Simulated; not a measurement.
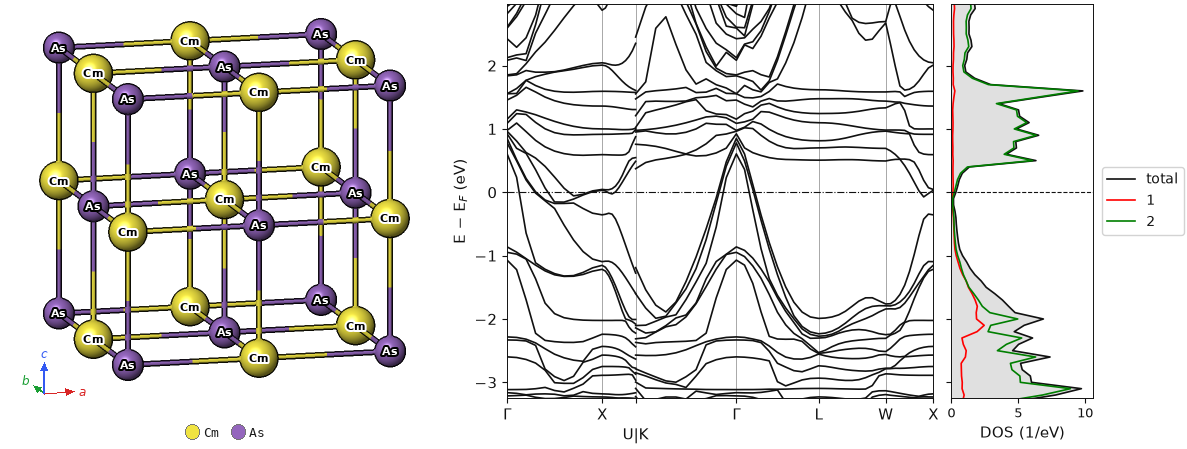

Band structure and density of states, beside the structure. Energies are counted from the Fermi level. The partial curves are projected on Löwdin-orthogonalised atomic shells.

Calculation on CmAs, space group Fm-3m (No. 225), 2 atoms in the cell, rocksalt type.

Level of theory: DFT PBE, spin-orbit coupling, plane waves, PAW, 10×10×10 k mesh, 420 eV cutoff.

Question: Assign each number in the legend. The candidates: As, Cm.

Answer: 1 is As; 2 is Cm.

Question: Metal, semiconductor or insulator?

Answer: A metal: bands cross the Fermi level along this path.

The run is magnetic, with a net spin moment of 6.6 μB a cell, so time reversal doesn't pair the spinor levels. The run may have settled in a state above the lowest, so this need not be the ground state.

A run of the calculation behind this (2 atoms in its input, 2 SCF iterations) took 87 s of wall time on 4 threads of Arm Neoverse V1, with a peak memory of 1.3 GiB. The host was shared, and the program was a development build.
